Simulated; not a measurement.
**CH6BClGe (SMILES C[B](Cl)[GeH3]): density, localisation and related maps**

The calculation's input:

```
crystal:
  periodic: [false, false, false]
  atoms:
    - {symbol: C, position_ang: [-0.191482, 1.069267, -1.179623]}
    - {symbol: B, position_ang: [0.523429, -0.102147, -0.455824]}
    - {symbol: Cl, position_ang: [1.979452, -0.797991, -1.145970]}
    - {symbol: Ge, position_ang: [-0.135616, -0.916867, 1.333891]}
    - {symbol: H, position_ang: [-1.267572, 0.878463, -1.256971]}
    - {symbol: H, position_ang: [0.209572, 1.308496, -2.165556]}
    - {symbol: H, position_ang: [-0.110847, 1.962104, -0.544279]}
    - {symbol: H, position_ang: [-0.602625, -2.367095, 1.108073]}
    - {symbol: H, position_ang: [-1.317548, -0.131389, 1.933778]}
    - {symbol: H, position_ang: [0.996436, -0.953940, 2.375381]}
basis:
  gaussian: {orbitals: def2-TZVPP}
hamiltonian: {xc: pbe0, dispersion: d4}
output: {orbitals: {seedname: orbitals}}
```

Launched as:

```sh
dft run in.yaml --threads 4 --pin off --events-out ev --progress --plain --max-ram 10444MiB
```

Geometry: PBE0-D4/def2-TZVP.

Computed with an electronic-structure code, RKS PBE0-D4/def2-TZVPP.

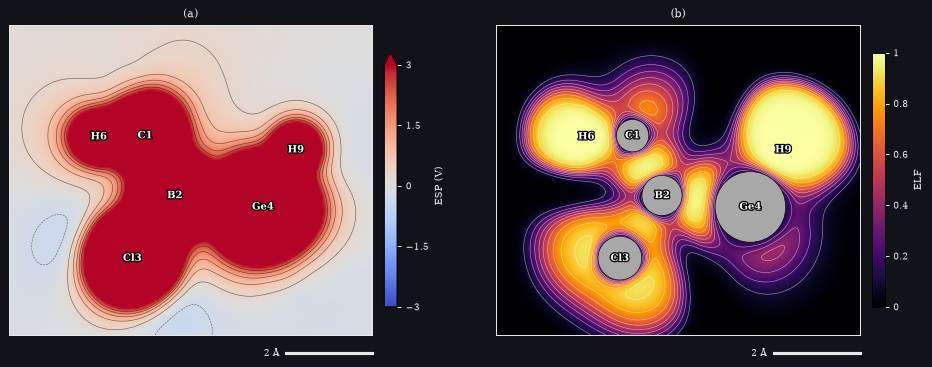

Figure 1. (a) electrostatic potential; (b) ELF on the plane of atoms C1, B2 and Cl3. Grey discs cover the atomic cores in the ELF map.

### Read the bonding off the picture.

- The section cuts through C, B, Cl, Ge and H sites.
- C–B (1.55 Å): the ELF peaks at about 0.95 between the atoms: a shared electron pair.
- B–Cl (1.76 Å): the ELF peaks at about 0.90 between the atoms: a polar covalent bond.
- Ge–B (2.07 Å): the ELF peaks at about 1 between the atoms, as expected for a shared electron pair.
- C–H (1.09 Å): the ELF climbs to about 1 towards the hydrogen, as it does in any bond to H (a covalent bond by its length).
- Ge–H (1.54 Å): the ELF climbs to about 1 towards the hydrogen.
- The ELF also peaks beside Cl3, away from the bonds: lone-pair regions.
- In this plane, outside the dense part of the molecule, the potential is most negative (−0.4 V) near Cl3.

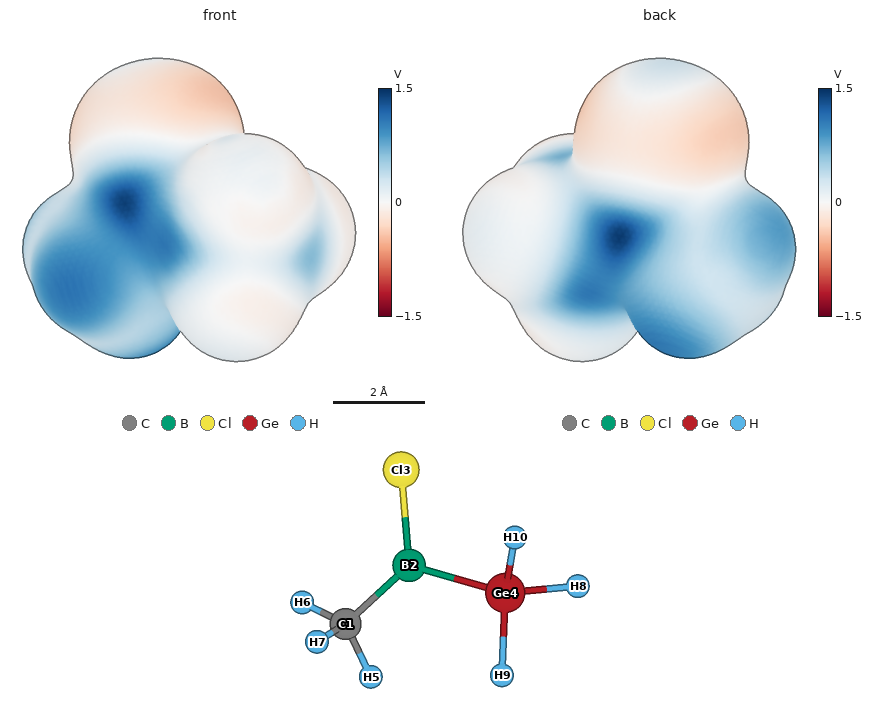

Figure 2. The molecular electrostatic potential painted on the density surface at 0.002 e/bohr³, seen from the front and from behind; the colour scale runs from red (negative) to blue (positive). The bare structure is drawn below in the same view.

### Describe the electrostatic potential map.

The most negative region (about −0.4 V) lies over Cl3, the most positive (about +1.4 V) over B2. Cl3 shows a σ-hole: about +0.3 V at the tip opposite its bond, against about −0.2 V on its flanks.

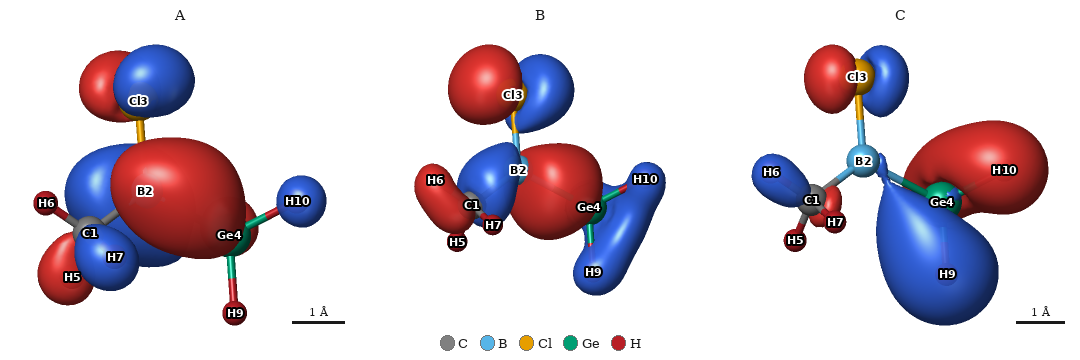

Figure 3. Three frontier orbitals at ±0.1 Å⁻³ᐟ² (blue and red are the two phases), in no order.

### Which picture is the HOMO−1, the HOMO and the LUMO?

C is the HOMO−1 (−9.33 eV). It lies mainly on Ge4 (about 40 %), H9 (about 25 %), H10 (about 15 %), Cl3 (about 5 %) and H8 (about 5 %). B is the HOMO (−7.77 eV). It lies mainly on Cl3 (about 30 %), Ge4 (about 25 %), B2 (about 20 %) and C1 (about 10 %). A is the LUMO (−1.69 eV). Its weight (Hirshfeld) is mainly on B2 (about 50 %), Cl3 (about 15 %), Ge4 (about 15 %) and C1 (about 10 %).

### What is the HOMO–LUMO gap?

6.08 eV between the orbital energies.

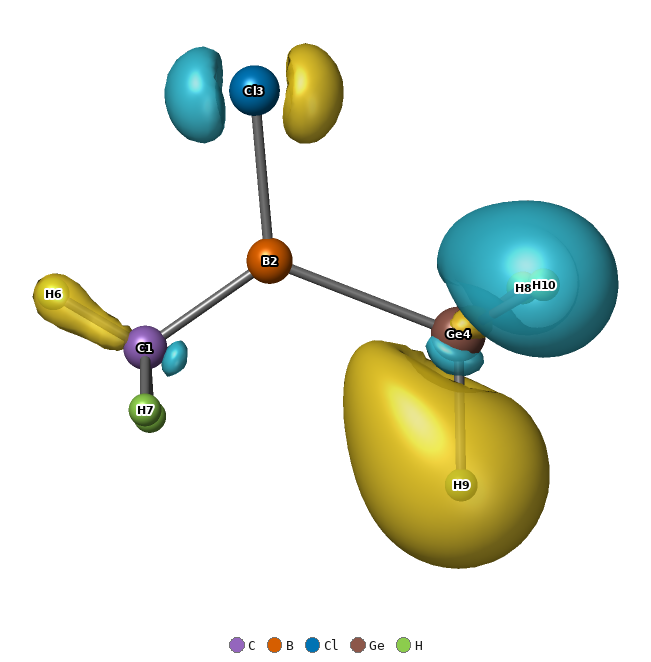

Figure 4. The HOMO−1 at ±0.15 Å⁻³ᐟ² (yellow and cyan are the two phases), seen across its widest extent.

### What is the character of this orbital?

It lies mainly on Ge4 (about 40 %), H9 (about 25 %), H10 (about 15 %), Cl3 (about 5 %) and H8 (about 5 %). Its energy is −9.33 eV.

Time and hardware: the PBE0-D4/def2-TZVPP single point behind this (10 atoms in its input) needed 3.1 s of wall time on 4 threads of Arm Neoverse V1. The host was shared, and the program was a development build.
